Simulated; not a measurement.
# Phonon-limited resistivity of Pt-Pd-Pt stack of (100) layers

Aim: how strongly do electrons couple to phonons in Pt-Pd-Pt stack of (100) layers, and what resistivity does that give?

Program: an electronic-structure code. Level of theory: DFT PBE, scalar-relativistic, plane waves, PAW; PAW set soft_1. Results are calculated unless marked as measured.

## (1) The starting structure

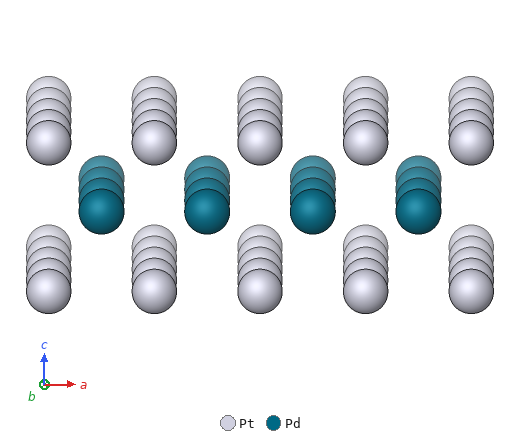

The cell as given, nearly edge on (platinum light grey, palladium blue). 4×4×1 cells are drawn. Some periodic images of atoms are drawn too.

The cell holds 3 atoms: 2 Pt and 1 Pd. Its edges and angles: a = 2.751 Å, b = 2.751 Å, c = 14.890 Å, α = 90.0°, β = 90.0°, γ = 90.0°. Vacuum lies along c.

## (2) Relaxing cell and atoms

Lattice constant and positions set the bands and the force constants, so the cell is relaxed first.

input.yaml reads:

```yaml
crystal:
  lattice:
    - [2.75065, 0.0, 0.0]
    - [0.0, 2.75065, 0.0]
    - [0.0, 0.0, 14.89]
  atoms:
    - { symbol: Pt, position: [0.0, 0.0, 0.36937542] }
    - { symbol: Pd, position: [0.5, 0.5, 0.5] }
    - { symbol: Pt, position: [0.0, 0.0, 0.63062458] }
  periodic: [true, true, false]
kpoints:
  mp_grid: { grid: [10, 10, 1] }
hamiltonian:
  xc: pbe
  pseudopotentials: { kind: paw, paw: { folder: soft_1 } }
scf:
  occupations: { method: gaussian, width: 0.1 }
output:
  forces: true
  stress: true
  eigenvalues: true
relax:
  adjacent_minimum: "off"
  f_tol: 0.005
  max_steps: 80
  cell: { stress_2d_tol: 0.02 }
```

The run is started by

```console
> dft run input.yaml --threads 4 --pin off --max-ram 12288MiB --backend cpu --events-out ev --progress --plain --runs-dir out
```

Numbers of over 12 decimals in the logs are rounded to 6 here.

The log of the run:

```text
Warning: crystal.periodic: the lattice vector that does not repeat stood 0.000° off the slab's normal, 14.890 Å along it as the deck builds it. The run solves the slab on a vector along the normal, 31.580 Å long, with every atom where it was (on the deck's vector they left 11.00 Å outside them, and the widest stretch free of ions among them is 1.94 Å). A fractional position that the run reports is one of the run's ce [...]
crystal.periodic: the lattice vector that does not repeat stood 0.000° off the slab's normal, 14.890 Å along it as the deck builds it. The run solves the slab on a vector along the normal, 31.580 Å long, with every atom where it was (on the deck's vector they left 11.00 Å outside them, and the widest stretch free of ions among them is 1.94 Å). A fractional position that the run reports is one of the run's cell, which [...]
Engine: dft, aarch64-unknown-linux-gnu
Pseudopotentials: kind: paw
Pseudopotential: Pt, paw, valence charge 18, recommended cutoff 420 eV (normal), soft_1/Pt.paw
Pseudopotential: Pd, paw, valence charge 18, recommended cutoff 420 eV (normal), soft_1/Pd.paw
Functional definition: PBE
  parameter kappa = 0.804
  parameter beta = 0.066725
  exchange = pbe_x(kappa = kappa, mu = beta*pi^2/3)
  correlation = pbe_c(beta = beta)
Crystal: 3 atoms, lattice volume = 238.937 Å³
Basis set: ecut = 420 eV, 4773 PW (Γ), exchange–correlation on 40×40×432 points (8 copies of the dense FFT grid, shifted against one another)
Bands: 33, of which v1, the nominal top of the filled ones, is band 27 counted from 1 (26 counted from 0)
Symmetry: 16 space group operations
Space group: P4/mmm (ITA 123), of the structure as read, at distance tolerance 6.2e-5 Å
k-points: 21 of 100
Non-local potential: Pt, projectors of the file, l = 0: 3, l = 1: 2, l = 2: 2, l = 3: 1
Non-local potential: Pd, projectors of the file, l = 0: 2, l = 1: 2, l = 2: 2, l = 3: 1
PAW form: soft (Blöchl's): semilocal exchange-correlation on the pseudo side does not see the compensation charge
PAW one-centre angular grid: Pt, 590 points (default); XC on 64 Gauss nodes
PAW one-centre angular grid: Pd, 590 points (default); XC on 64 Gauss nodes
Initial density: superposition of atomic densities (neutral atoms: chi_scale 0, normalization atom)
Initial wavefunctions: pseudopotential atomic-orbital guess
Functional: x = pbe(κ = 0.804, μ = 0.219515), c = pbe(β = 0.066725)
SCF iter   1: F=—  HF=-32024.585250 eV  |F-HF|=—  |Δ(HF+E_count)|=         —  Δρ=9.43e-2  dr2=4.65e1  ethr=3.10e-3  ⟨swp⟩=15.3  Hψ=5243  notcnv=0
preconditioner: auto → LDOS  [metal: Δε(μ)=0.031 eV  Ē_g=6.847 eV  σ=0.100 eV  W_gap=0.17  n_scr=20 (ndim 8)  ℏωp=13.2 eV  f_vac=0.753  D(μ)=5.09/eV (n_scr^D=18)  β→1.0]
SCF iter   2: F=—  HF=-32023.428330 eV  |F-HF|=—  |Δ(HF+E_count)|=    1.16e0  Δρ=6.21e-2  dr2=9.77e0  ethr=3.10e-3  ⟨swp⟩=4.6  Hψ=2296  notcnv=0  defer=15
SCF iter   3: F=—  HF=-32021.038497 eV  |F-HF|=—  |Δ(HF+E_count)|=    2.39e0  Δρ=3.04e-2  dr2=4.01e0  ethr=3.10e-3  ⟨swp⟩=3.5  Hψ=1914  notcnv=0  defer=19
SCF iter   4: F=—  HF=-32020.860534 eV  |F-HF|=—  |Δ(HF+E_count)|=   1.78e-1  Δρ=1.35e-2  dr2=2.30e0  ethr=3.10e-3  ⟨swp⟩=3.0  Hψ=1448  notcnv=0  defer=18
SCF iter   5: F=—  HF=-32020.701774 eV  |F-HF|=—  |Δ(HF+E_count)|=   1.59e-1  Δρ=5.77e-3  dr2=1.41e-1  ethr=3.10e-3  ⟨swp⟩=2.9  Hψ=1056  notcnv=0  defer=18
SCF iter   6: F=—  HF=-32020.709484 eV  |F-HF|=—  |Δ(HF+E_count)|=   7.71e-3  Δρ=1.88e-3  dr2=1.10e-2  ethr=2.62e-4  ⟨swp⟩=2.9  Hψ=1426  notcnv=0  defer=18
SCF iter   7: F=—  HF=-32020.708583 eV  |F-HF|=—  |Δ(HF+E_count)|=   9.01e-4  Δρ=3.16e-4  dr2=3.88e-4  ethr=2.04e-5  ⟨swp⟩=3.3  Hψ=1432  notcnv=0  defer=18
SCF iter   8: F=—  HF=-32020.708829 eV  |F-HF|=—  |Δ(HF+E_count)|=   2.46e-4  Δρ=9.81e-5  dr2=3.20e-5  ethr=7.18e-7  ⟨swp⟩=3.2  Hψ=1486  notcnv=0  defer=18
SCF iter   9: F=—  HF=-32020.708867 eV  |F-HF|=—  |Δ(HF+E_count)|=   3.81e-5  Δρ=3.23e-5  dr2=4.32e-6  ethr=5.93e-8  ⟨swp⟩=3.6  Hψ=1536  notcnv=0  defer=18
SCF iter  10: F=—  HF=-32020.708867 eV  |F-HF|=—  |Δ(HF+E_count)|=   1.64e-7  Δρ=9.62e-6  dr2=4.68e-7  ethr=8.01e-9  ⟨swp⟩=2.7  Hψ=1330  notcnv=0  defer=18
iter 11 did not close the SCF: its close was put off until two iterations running show no level that it waits for move by more than its bar (scf_convergence_deferred on its scf_iter line)
SCF iter  11: F=-32020.708867 eV  HF=-32020.708867 eV  |F-HF|=2.56e-8  |Δ(HF+E_count)|=   2.51e-8  Δρ=2.30e-6  dr2=1.15e-8  ethr=1.85e-10  ⟨swp⟩=21.0  Hψ=4915  notcnv=0
iter 12 did not close the SCF: its close was put off until two iterations running show no level that it waits for move by more than its bar (scf_convergence_deferred on its scf_iter line)
SCF iter  12: F=-32020.708867 eV  HF=-32020.708867 eV  |F-HF|=5.32e-9  |Δ(HF+E_count)|=   2.11e-8  Δρ=6.07e-7  dr2=2.21e-9  ethr=2.12e-11  ⟨swp⟩=4.7  Hψ=2742  notcnv=0
SCF iter  13: F=-32020.708867 eV  HF=-32020.708867 eV  |F-HF|=1.96e-9  |Δ(HF+E_count)|=   5.10e-9  Δρ=2.48e-7  dr2=9.35e-11  ethr=4.10e-12  ⟨swp⟩=4.8  Hψ=2590  notcnv=0
SCF 1 converged in 13 iterations: F = -32020.708867 eV  dr2 = 9.35e-11
  greatest PAW one-centre occupation: 1.000 electrons in one spin orbital (limit 2), on the Pt atom at site 2 (counted from 0), in its partial waves of l = 0
relax step   1: F+E_penalty+E_count = -32020.70886709 eV  Δ(F+E_penalty+E_count) = +0.000e0 eV  max|allowed force component| = 2.286e-1 eV/Å  Δτ_max = 0.0000 Å  P = -3.985 N/m  Ω = 238.937 Å³  fix = [c, alpha, beta]  reactions: c -0.000 N/m  (13 SCF iters, dr2 threshold 1.00e-7 eV, accepted)
Crystal: 3 atoms, lattice volume = 225.942 Å³
Basis set: ecut = 420 eV, 4421 PW (Γ), exchange–correlation on 40×40×432 points (8 copies of the dense FFT grid, shifted against one another)
Initial density: handed on by an earlier stage of this run
Initial wavefunctions: those handed on with the density
iter 1 solved again at ethr=1.80e-4 eV; its pass at ethr=3.10e-3 eV (dr2=9.72e-2 eV) is discarded
SCF iter   1: F=—  HF=-32020.816513 eV  |F-HF|=—  |Δ(HF+E_count)|=         —  Δρ=6.29e-3  dr2=9.38e-2  ethr=1.80e-4  ⟨swp⟩=3.0  Hψ=5359  notcnv=0
preconditioner: auto → LDOS  [metal: Δε(μ)=0.071 eV  Ē_g=7.286 eV  σ=0.100 eV  W_gap=0.36  n_scr=20 (ndim 8)  ℏωp=13.5 eV  f_vac=0.746  D(μ)=6.59/eV (n_scr^D=22)  β→1.0]
SCF iter   2: F=—  HF=-32020.811625 eV  |F-HF|=—  |Δ(HF+E_count)|=   4.89e-3  Δρ=3.56e-3  dr2=4.39e-2  ethr=1.74e-4  ⟨swp⟩=3.1  Hψ=1644  notcnv=0
SCF iter   3: F=—  HF=-32020.802838 eV  |F-HF|=—  |Δ(HF+E_count)|=   8.79e-3  Δρ=1.92e-3  dr2=1.03e-2  ethr=8.13e-5  ⟨swp⟩=3.0  Hψ=1500  notcnv=0  defer=2
[...]
SCF iter   8: F=-32020.801979 eV  HF=-32020.801979 eV  |F-HF|=1.64e-7  |Δ(HF+E_count)|=   6.97e-7  Δρ=1.00e-5  dr2=2.32e-7  ethr=5.56e-10  ⟨swp⟩=10.7  Hψ=4488  notcnv=0
SCF 3 converged in 8 iterations: F = -32020.801979 eV  dr2 = 2.32e-7
relax step   3: F+E_penalty+E_count = -32020.80197926 eV  Δ(F+E_penalty+E_count) = -4.741e-4 eV  max|allowed force component| = 1.116e-1 eV/Å  Δτ_max = 0.0447 Å  P = -0.865 N/m  Ω = 224.589 Å³  energy of the carried Pulay correction = +1.354e-3 eV  fix = [c, alpha, beta]  reactions: c -0.000 N/m  (8 SCF iters, dr2 threshold 3.00e-7 eV, accepted)
[...]
relax step   4: F+E_penalty+E_count = -32020.80425374 eV  Δ(F+E_penalty+E_count) = -2.274e-3 eV  max|allowed force component| = 5.291e-3 eV/Å  Δτ_max = 0.0168 Å  P = +0.235 N/m  Ω = 223.955 Å³  energy of the carried Pulay correction = +1.416e-3 eV  fix = [c, alpha, beta]  reactions: c +0.000 N/m  (9 SCF iters, dr2 threshold 3.00e-7 eV, accepted)
[...]
relax step   5: F+E_penalty+E_count = -32020.80428047 eV  Δ(F+E_penalty+E_count) = -2.674e-5 eV  max|allowed force component| = 1.433e-3 eV/Å  Δτ_max = 0.0026 Å  P = -0.046 N/m  Ω = 224.453 Å³  energy of the carried Pulay correction = +1.367e-3 eV  fix = [c, alpha, beta]  reactions: c -0.000 N/m  (7 SCF iters, dr2 threshold 7.18e-8 eV, accepted)
[...]
relax step   6: F+E_penalty+E_count = -32020.80429690 eV  Δ(F+E_penalty+E_count) = -1.643e-5 eV  max|allowed force component| = 1.022e-4 eV/Å  Δτ_max = 0.0009 Å  P = -0.002 N/m  Ω = 224.348 Å³  energy of the carried Pulay correction = +1.377e-3 eV  fix = [c, alpha, beta]  reactions: c -0.000 N/m  (7 SCF iters, dr2 threshold 2.71e-9 eV, accepted)
[...]
relax step   7: F+E_penalty+E_count = -32020.80261006 eV  Δ(F+E_penalty+E_count) = +1.687e-3 eV  max|allowed force component| = 4.978e-4 eV/Å  Δτ_max = 0.0000 Å  P = +0.022 N/m  Ω = 224.348 Å³  fix = [c, alpha, beta]  reactions: c +0.000 N/m  stress off target by 2.21e-2 N/m on what of the cell is left free  SCF on the basis re-selected at this cell (its energy is not comparable with the rows above)  (9 SCF iters)
[...]
relax step   8: F+E_penalty+E_count = -32020.80260671 eV  Δ(F+E_penalty+E_count) = +3.354e-6 eV  max|allowed force component| = 6.156e-5 eV/Å  Δτ_max = 0.0001 Å  P = -0.000 N/m  Ω = 224.386 Å³  energy of the carried Pulay correction = -4.087e-6 eV  fix = [c, alpha, beta]  reactions: c -0.000 N/m  (7 SCF iters, dr2 threshold 6.35e-10 eV, accepted)
iter 1 solved again at ethr=1.02e-6 eV; its pass at ethr=3.10e-3 eV (dr2=5.53e-4 eV) is discarded
SCF iter   1: F=—  HF=-32020.802532 eV  |F-HF|=—  |Δ(HF+E_count)|=         —  Δρ=2.66e-6  dr2=1.71e-8  ethr=1.02e-6  ⟨swp⟩=5.5  Hψ=8423  notcnv=0
eigensolver tolerance schedule: the retry pair's looser diagonalisation over-reported the residual by 32380.56 of it (diagonalisation noise at an unbounded share of the residual, at the tolerance the schedule requests for it); recorded, not acted on — ethr = c·dr2/N_el stays at c = 1.0e-1
SCF iter   2: F=—  HF=-32020.802609 eV  |F-HF|=—  |Δ(HF+E_count)|=   7.67e-5  Δρ=4.65e-6  dr2=6.06e-8  ethr=3.16e-11  ⟨swp⟩=7.4  Hψ=3356  notcnv=0
SCF iter   3: F=—  HF=-32020.802609 eV  |F-HF|=—  |Δ(HF+E_count)|=   2.67e-9  Δρ=1.68e-6  dr2=3.68e-9  ethr=3.16e-11  ⟨swp⟩=3.1  Hψ=1451  notcnv=0
SCF iter   4: F=—  HF=-32020.802609 eV  |F-HF|=—  |Δ(HF+E_count)|=   3.04e-9  Δρ=9.65e-7  dr2=2.25e-9  ethr=6.81e-12  ⟨swp⟩=2.2  Hψ=1088  notcnv=0
SCF iter   5: F=—  HF=-32020.802609 eV  |F-HF|=—  |Δ(HF+E_count)|=   1.25e-9  Δρ=7.17e-7  dr2=1.25e-9  ethr=4.16e-12  ⟨swp⟩=1.6  Hψ=881  notcnv=0
SCF iter   6: F=—  HF=-32020.802609 eV  |F-HF|=—  |Δ(HF+E_count)|=  5.82e-11  Δρ=4.96e-7  dr2=5.86e-10  ethr=2.32e-12  ⟨swp⟩=2.1  Hψ=1059  notcnv=0
SCF iter   7: F=—  HF=-32020.802609 eV  |F-HF|=—  |Δ(HF+E_count)|=  4.00e-11  Δρ=4.80e-7  dr2=5.82e-10  ethr=1.09e-12  ⟨swp⟩=1.8  Hψ=883  notcnv=0
SCF iter   8: F=—  HF=-32020.802609 eV  |F-HF|=—  |Δ(HF+E_count)|=  1.09e-11  Δρ=4.11e-7  dr2=4.51e-10  ethr=1.08e-12  ⟨swp⟩=1.4  Hψ=768  notcnv=0
SCF iter   9: F=—  HF=-32020.802609 eV  |F-HF|=—  |Δ(HF+E_count)|=  2.18e-11  Δρ=2.41e-7  dr2=1.59e-10  ethr=1.00e-12  ⟨swp⟩=1.6  Hψ=836  notcnv=0
SCF iter  10: F=—  HF=-32020.802609 eV  |F-HF|=—  |Δ(HF+E_count)|=  8.73e-11  Δρ=4.12e-8  dr2=5.10e-12  ethr=1.00e-12  ⟨swp⟩=12.8  Hψ=5710  notcnv=0
SCF iter  11: F=-32020.802609 eV  HF=-32020.802609 eV  |F-HF|=9.09e-11  |Δ(HF+E_count)|=  1.46e-11  Δρ=1.55e-8  dr2=8.23e-13  ethr=1.00e-12  ⟨swp⟩=8.2  Hψ=3523  notcnv=0
SCF 9 converged in 11 iterations: F = -32020.802609 eV  dr2 = 8.23e-13
relax step   9: F+E_penalty+E_count = -32020.80260891 eV  Δ(F+E_penalty+E_count) = -2.203e-6 eV  max|allowed force component| = 6.276e-5 eV/Å  Δτ_max = 0.0000 Å  P = -0.001 N/m  Ω = 224.386 Å³  fix = [c, alpha, beta]  reactions: c -0.000 N/m  stress off target by 5.34e-4 N/m on what of the cell is left free  SCF on the basis re-selected at this cell (its energy is not comparable with the rows above)  (11 SCF iters)
basis re-selected at this cell: Δ(F+E_penalty+E_count) = -2.203e-6 eV, ΔP = -0.000 N/m vs the last step (what re-selecting the basis moved, of the pressure what is left beyond the Pulay correction that the steps carried, after the strain that the cell walked since its last selection, with what the two solves' SCF thresholds leave and, on support functions, any second-order correction that the steps lacked; it is no m [...]
SCF converged after 11 iterations
Free energy (F): -32020.802609 eV
Harris-Foulkes:  -32020.802609 eV  (|F-HF|=9.09e-11)
Internal energy: -32020.764970 eV  (E = F + TS)
E sigma→0 (E₀):  -32020.783789 eV
Entropy (-TS):   -0.037639 eV (-12.546 meV/atom)
Fermi energy:    -5.780593 eV
--- Per-component energies (eV) ---
  E_band       = -1880.159301
  E_kinetic    = 1640.652130
  E_local      = -223606.078640  (includes V_loc(G=0)·N_el)
  E_nonlocal   = 779.348137
  E_hartree    = 110541.748210
  E_xc         = -600.932478
  E_vxc        = -714.726029  (∫ρ·V_xc dr)
  E_paw        = -22779.065984  (= ΣΔE_a)
  E_vpaw       = -1062.853866  (= ΣTr[D̂ρ^β])
  E_aug_tail   = 0.002434  (compensation charges beyond the density's cutoff)
  E_ewald      = 102003.561220
  E_smearing   = -0.037639  (= −TS)
  E_closure    = -0.000000  (closes the sum)
  Σ components = -32020.802609   (vs F -32020.802609, Δ=0.00e0)
--- Forces (eV/Å), atoms counted from 1 ---
  atom   1  Pt     0.00000000     0.00000000     0.00006276
  atom   2  Pd     0.00000000     0.00000000     0.00000000
  atom   3  Pt    -0.00000000     0.00000000    -0.00006276
  max |Σ_I F_I| component: 6.31e-30 eV/Å
--- 2D stress c σ (N/m, compression-positive) ---
       -0.000534      -0.000000      -0.000000
       -0.000000      -0.000534       0.000000
       -0.000000       0.000000      -0.000000
  P = ½ c Tr σ = -0.0005 N/m
--- Band table (eV; the first three rows and the last of 21) ---
  k-point 0: bands = [... 23 lower, -6.5531, -6.4956, -5.9637, -5.6047, -5.6047, -5.5325, -5.4076, -4.0938, ... 2 higher]
  k-point 1: bands = [... 23 lower, -6.8742, -6.3200, -6.2932, -5.8652, -5.6177, -5.4813, -5.2267, -3.1644, ... 2 higher]
  k-point 2: bands = [... 23 lower, -7.3090, -6.7301, -6.3456, -6.2906, -5.9291, -5.5497, -4.2539, -1.7021, ... 2 higher]
  k-point 20: bands = [... 23 lower, -5.8769, -5.3265, -4.0319, -4.0313, -0.9566, -0.9566, 1.7342, 1.7342, ... 2 higher]
--- Relaxed structure (7 steps of the walk, 7 accepted, 2 SCFs on fresh bases) ---
  F+E_penalty+E_count = -32020.80260891 eV   max|allowed force component| = 6.276e-5 eV/Å   (the final SCF, on the basis selected at the relaxed cell)
  cell:  # Å, volume = 224.3857 Å³
    - [2.665579, 0, 0]
    - [0, 2.665579, 0]
    - [0, 0, 31.5799999848]
  atoms:
    - { symbol: Pt, position: [0, 0, 0.170057] }
    - { symbol: Pd, position: [0.500000, 0.500000, 0.235750] }
    - { symbol: Pt, position: [0, 0, 0.301444] }
```

The job ended after 32 s (4 threads of Arm Neoverse V1, shared host; peak memory 0.54 GiB; 2 min of CPU time).

The steps of the relaxation:

| step | energy less that of the first step (eV) | largest force component (eV/Å) | volume (Å³) |
| --- | --- | --- | --- |
| 1 | 0.0000 | 0.2286 | 238.94 |
| 2 | -0.0926 | 0.0900 | 225.94 |
| 3 | -0.0931 | 0.1116 | 224.59 |
| 4 | -0.0954 | 0.0053 | 223.95 |
| 5 | -0.0954 | 0.0014 | 224.45 |
| 6 | -0.0954 | 0.0001 | 224.35 |
| 7* | -0.0937 | 0.0005 | 224.35 |
| 8 | -0.0937 | 0.0001 | 224.39 |
| 9* | -0.0937 | 0.0001 | 224.39 |

Relaxation steps marked * repeat the geometry before them on a plane-wave basis chosen anew for their cell, so energy and pressure can jump there.

The run keeps the 16 symmetry operations that it works with, so distortions that break them were not tested.

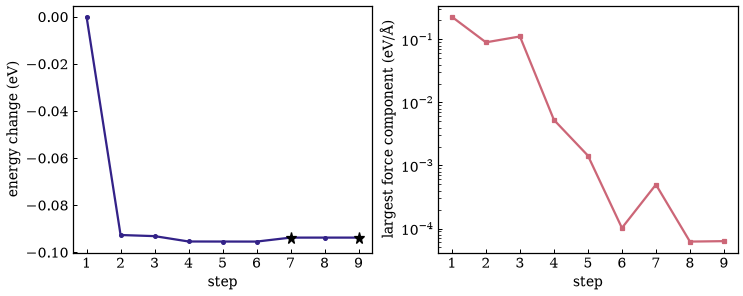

Energy and largest force along the relaxation. Stars mark steps on a basis chosen anew.

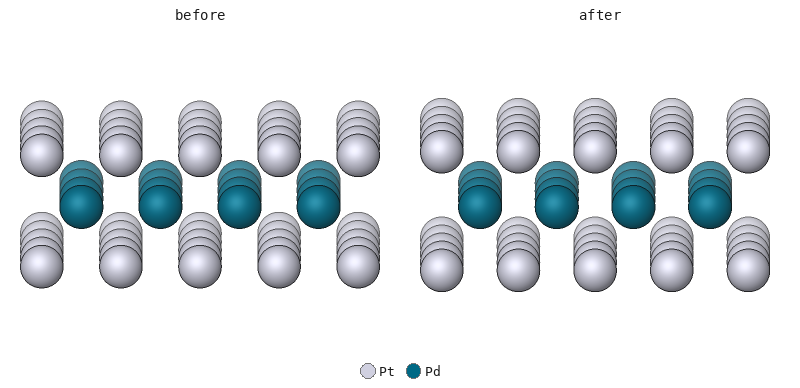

The structure before and after the relaxation, drawn at the same scale.

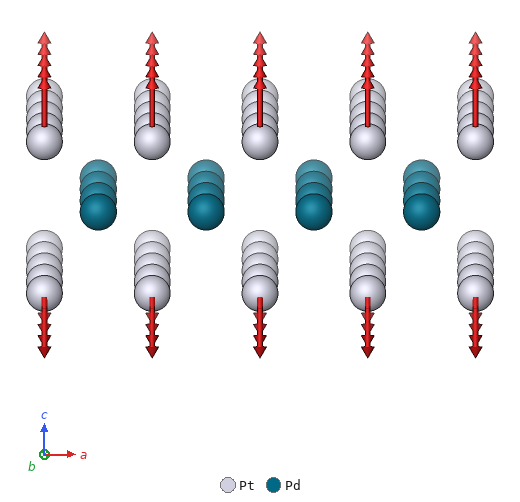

Displacements in the relaxation, exaggerated, measured against the changing cell; the longest in the cell stands for 0.13 Å. 4×4×1 cells are drawn. Some periodic images of atoms are drawn too.

| cell as run | before | after | change |
| --- | --- | --- | --- |
| a (Å) | 2.751 | 2.666 | -3.1 % |
| b (Å) | 2.751 | 2.666 | -3.1 % |

The atoms that moved most (Å, along periodic axes as changes of fractional coordinates times the final cell, across vacuum about the mean position):

| atom | dx | dy | dz | length |
| --- | --- | --- | --- | --- |
| Pt3 | 0.000 | 0.000 | 0.130 | 0.130 |
| Pt1 | 0.000 | 0.000 | -0.130 | 0.130 |

The relaxed structure:

```cif
data_structure
_symmetry_space_group_name_H-M 'P 1'
_symmetry_Int_Tables_number 1
_cell_length_a 2.6656
_cell_length_b 2.6656
_cell_length_c 31.5800
_cell_angle_alpha 90.000
_cell_angle_beta 90.000
_cell_angle_gamma 90.000
_cell_volume 224.39
loop_
_atom_site_label
_atom_site_type_symbol
_atom_site_fract_x
_atom_site_fract_y
_atom_site_fract_z
_atom_site_occupancy
Pt1 Pt 0.00000 0.00000 0.17006 1
Pd2 Pd 0.50000 0.50000 0.23575 1
Pt3 Pt 0.00000 0.00000 0.30144 1
```

Numbers from this step:

```yaml
metallic_on_mesh: yes
gap_on_the_k_mesh: 0 eV
```

The relaxation ends with a largest force component of 6.3e-5 eV/Å.

(Continued in part 2 of 4.)

[Logs are printed without paths, hosts, clocks, repeated set-up lines and the standing remarks that a program may print on its own settings, such as how far it seeks lower states.]

[Hosts, paths, dates, database ids (printed as entryN), source tags and the programs' standing remarks are cut or masked in the printed files.]
